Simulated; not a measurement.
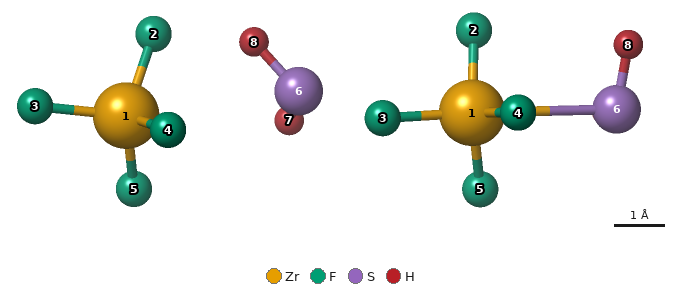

Two geometries of ZrH2SF4, drawn at one scale. One is the start of a relaxation, the other its converged end. The picture is a ball-and-stick view, seen at a tilt.

Level of theory: RHF/def2-SVP. Set-up: no spin polarisation; force threshold 0.03 eV/Å; at most 50 steps.

Q: Which one is relaxed?

A: The right one is the relaxed one. The run was meant to prepare an end point of a later path (reaction) calculation, from a guessed geometry; whether the relaxed structure still is that end point isn't judged here. Over 18 accepted moves (23 points after the start) the energy falls by 0.277 eV. Largest force component: 0.97 eV/Å at the start, 0.0031 eV/Å at the end. The line search rejected the trial steps at points 4, 11, 15, 17, 20 of the run, counted from 0. The forces were under the threshold at step 7 (counted from 0), but the run went on from there. H8 moves most after the best rigid fit: 0.81 Å. By element the largest moves are H 0.81 Å, S 0.60 Å, F 0.46 Å, Zr 0.20 Å. Among the contacts that change: Zr1–S6 3.743 → 3.080 Å, Zr1–F2 1.952 → 1.914 Å, S6–H8 1.371 → 1.336 Å, Zr1–F4 1.897 → 1.911 Å. New bonds form, among them: Zr1–S6 (3.74 → 3.08 Å). Among the angles between lasting bonds that change: F4–Zr1–F5 112.6° → 117.6°, F2–Zr1–F3 106.2° → 102.2°, F2–Zr1–F5 111.6° → 115.1°.

Limits of the set-up: Hartree-Fock leaves out electron correlation.

The run behind this (8 atoms in its input) needed 46 s on 2 threads of Arm Neoverse V1, with a peak memory of 0.26 GiB. The command was `dft run input.yaml --threads 2 --pin off --max-ram 3072MiB --backend cpu --events-out ev --progress --plain --runs-dir out`. The host was shared with other jobs. The program was a development build.
